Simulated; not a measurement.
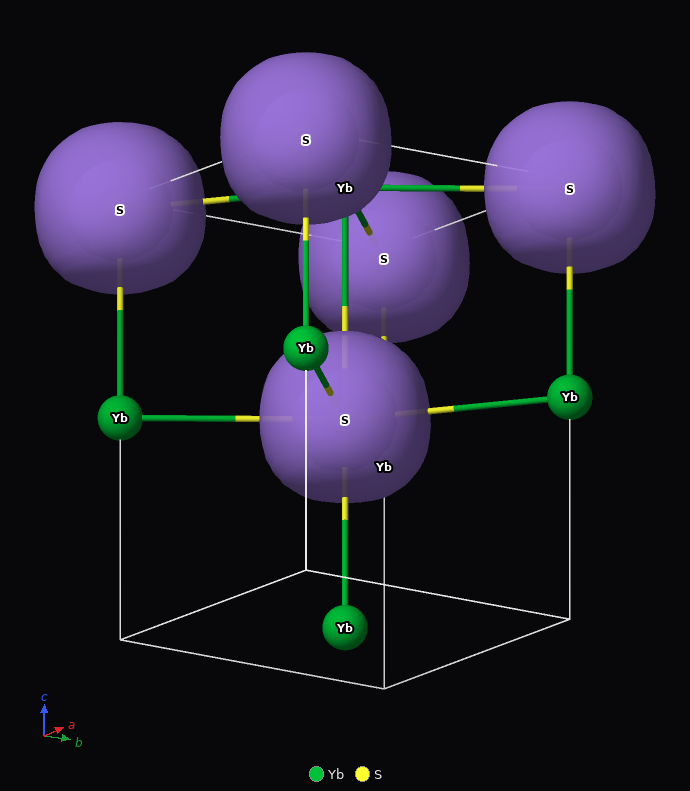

Figure 1: YbS. Isosurface of the electron localisation function at 0.8 (purple), seen at an oblique angle. Core shells and regions of very low density are left out. Sticks mark near contacts.

Space group I4mm; a generated structure, not necessarily the stable one; built by placing these elements on a known structure type; changed on purpose from its base cell (mode 4 frozen in at -0.129 Å, equal normal strain along x, y and z +0.0250); not relaxed (largest force 0.5 eV/Å); computed pressure about −3 GPa in this cell; computed without spin polarisation; no Hubbard U on the f states and no spin–orbit coupling.

Theory: DFT PBE, scalar-relativistic, plane waves, PAW.

Core electrons are frozen (PAW), and the valence fields are smoothed inside the atomic spheres.

Input

```
crystal:
  lattice:
    - [0.0, 2.8608348378, 2.8608348378]
    - [2.8608348378, 0.0, 2.8608348378]
    - [2.8608348378, 2.8608348378, 0.0]
  atoms:
    - { symbol: Yb, position: [0.4957186182, 0.5042813818, 0.5042813818] }
    - { symbol: S, position: [0.023109513, -0.023109513, -0.023109513] }
basis:
  ecutwfc: 420
kpoints:
  mp_grid: { grid: [14, 14, 14] }
hamiltonian:
  xc: pbe
scf:
  occupations: { method: gaussian, width: 0.15 }
output:
  forces: true
  stress: true
  eigenvalues: true
  write_density: true
  write_potential: true
  elf: true
  volumetric_format: npy
```

Run with:

```sh
dft run input.yaml --threads 2 --pin off --max-ram 5120MiB --backend cpu --events-out ev --progress --plain --runs-dir out
```

Below, planes, directions and counts refer to the conventional cell (a = 4.05 Å, b = 4.05 Å, c = 5.72 Å, α = 90.00°, β = 90.00°, γ = 90.00°).

Q: Where are the electrons localised?

A: At this value the surface marks out two regions wrapped around S (the valence shell of each), counted in one cell of 4 atoms. Regions shared between cells count once.

Values along the shortest contacts:
Yb–S (2.70 Å): the ELF peaks at about 0.85 in the valence shell of S, 0.8 Å from its nucleus, and is about 0.20 at the midpoint: no localised pair shows between them. Yb–S (2.87 Å): the ELF peaks at about 0.85 in the valence shell of S, 0.9 Å from its nucleus, and drops to about 0.10 between the two atoms: no shared electron pair shows on this line.

Q: Metal or insulator at this level of theory?

A: It is gapless in this calculation (a metal or semimetal); semilocal functionals without U, or without the true magnetic order, often close the gap of such compounds.

Time and hardware: the PBE single point behind this (2 atoms in its input) took 19 s of wall time on 2 threads of Arm Neoverse V2, with a peak memory of 0.51 GiB. The host was shared with other jobs. The program was a development build.
